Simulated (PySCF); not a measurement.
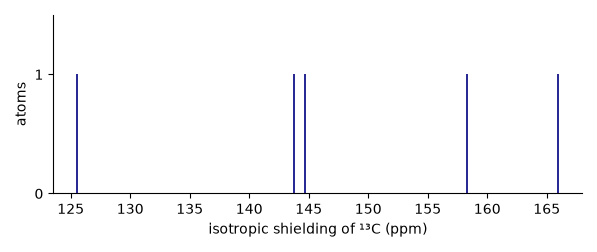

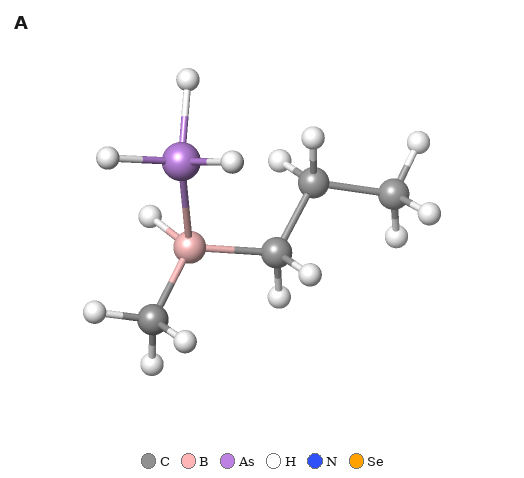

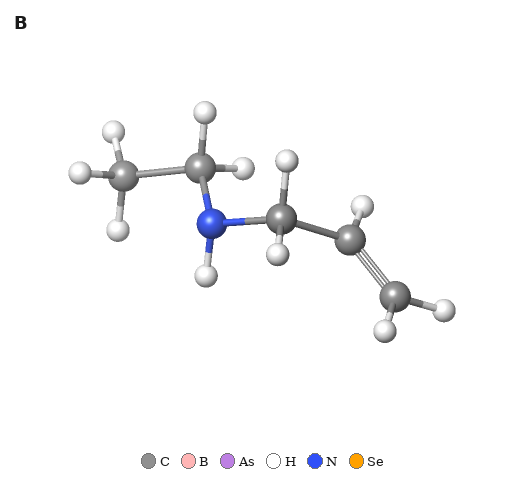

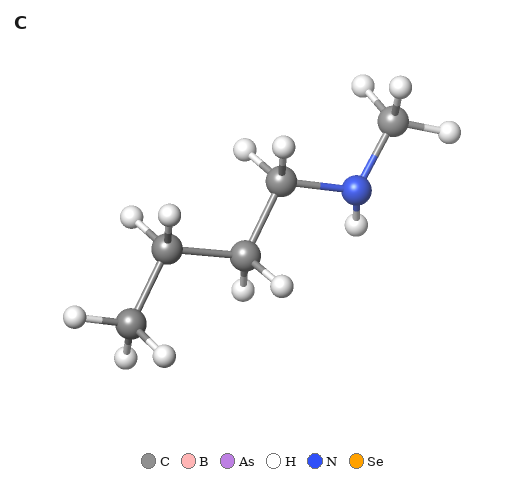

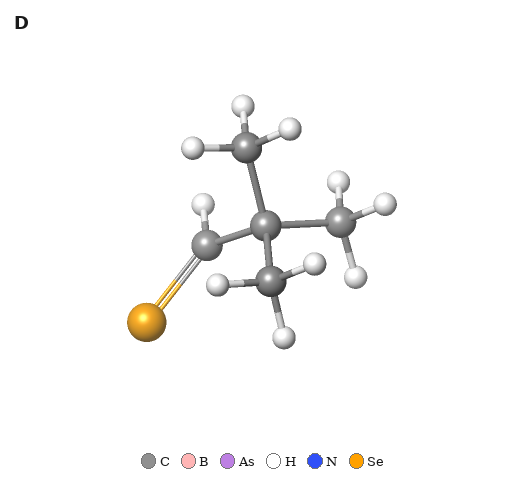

The sticks are computed shieldings of one of the molecules, for one fixed geometry (PBE0-D3(BJ)/def2-SVP) with near-equal lines merged to their mean. Low shielding means a high chemical shift. Method: GIAO CAM-B3LYP/pcSseg-1 NMR shielding, non-relativistic, gas phase (PySCF 2.14.0).

Question: Which molecule gives this pattern?

Answer: C, `CCCCNC`. Its 5 C atoms give lines at 125.5, 143.8, 144.7, 158.3, 166.0 ppm.

Time and hardware: 4 timed runs behind this (CAM-B3LYP/pcSseg-1 NMR shielding; inputs of 16 to 20 atoms) needed 17 to 49 s of wall time each, on one thread (processor not recorded).
